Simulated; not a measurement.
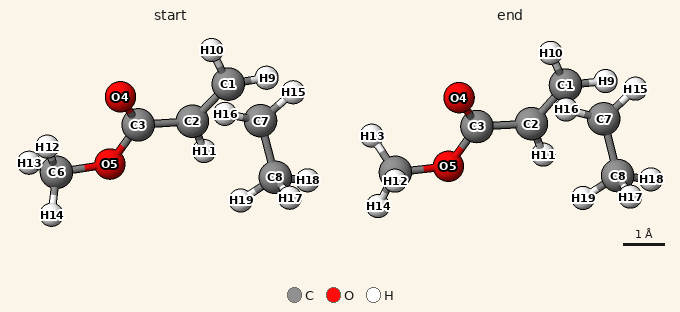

The structure of C6H11O2 (multiplicity 2) (coarse preliminary run) before (left) and after (right) a saddle-point search, at one scale.

Style: ball-and-stick. Shown at a tilt.

The reaction that was planned forms C1–C7 (atoms numbered from 1 in input order).

Computed with an electronic-structure code, UKS PBE0-D4/def2-SVP.

The input:
```yaml
crystal:
  periodic: [false, false, false]
  atoms:
    - {symbol: C, position_ang: [-0.587296, 0.860303, 1.482910]}
    - {symbol: C, position_ang: [0.546104, 0.204462, 1.021693]}
    - {symbol: C, position_ang: [1.190022, 0.646461, -0.211917]}
    - {symbol: O, position_ang: [0.828208, 1.583997, -0.888935]}
    - {symbol: O, position_ang: [2.246021, -0.132942, -0.518913]}
    - {symbol: C, position_ang: [2.971931, 0.177109, -1.691127]}
    - {symbol: C, position_ang: [-2.262111, 0.042366, 0.322097]}
    - {symbol: C, position_ang: [-2.140381, -1.440587, 0.282275]}
    - {symbol: H, position_ang: [-0.977239, 0.616538, 2.475013]}
    - {symbol: H, position_ang: [-0.767995, 1.875424, 1.116137]}
    - {symbol: H, position_ang: [0.929016, -0.703558, 1.492636]}
    - {symbol: H, position_ang: [2.475914, 0.986044, -2.245236]}
    - {symbol: H, position_ang: [3.990774, 0.486913, -1.411617]}
    - {symbol: H, position_ang: [3.033454, -0.728213, -2.313776]}
    - {symbol: H, position_ang: [-3.087150, 0.469163, 0.904717]}
    - {symbol: H, position_ang: [-2.043894, 0.587908, -0.603023]}
    - {symbol: H, position_ang: [-2.939910, -1.883897, -0.341464]}
    - {symbol: H, position_ang: [-2.224872, -1.890905, 1.283960]}
    - {symbol: H, position_ang: [-1.180496, -1.756786, -0.155428]}
basis:
  gaussian: {orbitals: def2-SVP}
magnetization: {spin_polarized: true, initial_magnetization: 1}
hamiltonian: {xc: pbe0, dispersion: d4}
saddle:
  f_tol: 0.03
  max_steps: 150
  mode_guess:
    - [-0.7627, -0.3725, -0.5287]
    - [0.0000, 0.0000, 0.0000]
    - [0.0000, 0.0000, 0.0000]
    - [0.0000, 0.0000, 0.0000]
    - [0.0000, 0.0000, 0.0000]
    - [0.0000, 0.0000, 0.0000]
    - [0.7627, 0.3725, 0.5287]
    - [0.0000, 0.0000, 0.0000]
    - [0.0000, 0.0000, 0.0000]
    - [0.0000, 0.0000, 0.0000]
    - [0.0000, 0.0000, 0.0000]
    - [0.0000, 0.0000, 0.0000]
    - [0.0000, 0.0000, 0.0000]
    - [0.0000, 0.0000, 0.0000]
    - [0.0000, 0.0000, 0.0000]
    - [0.0000, 0.0000, 0.0000]
    - [0.0000, 0.0000, 0.0000]
    - [0.0000, 0.0000, 0.0000]
    - [0.0000, 0.0000, 0.0000]
```

### What changed between the two?

The search converged after 51 steps with a largest force component of 0.006 eV/Å and a curvature of −1.53 eV/Å² along the mode that it followed. H13 moves most after the best rigid fit: 0.95 Å. By element the largest moves are H 0.95 Å, C 0.21 Å, O 0.11 Å. Near-neighbour distances that change, for instance: C1–C7 2.196 → 2.489 Å, C1–C2 1.388 → 1.350 Å, C2–C3 1.460 → 1.470 Å, C7–C8 1.488 → 1.482 Å. Among the angles between lasting bonds that change: H15–C7–H16 113.9° → 116.3°, C8–C7–H15 117.6° → 120.0°, C2–C1–H9 119.2° → 121.3°. Among other motions, groups turn about O5–C6 by about 55°.

The run behind this (19 atoms in its input) took 8.6 min of wall time on one NVIDIA H100 GPU, with 4 threads (processor not recorded). The GPU was shared, and the program was a development build.
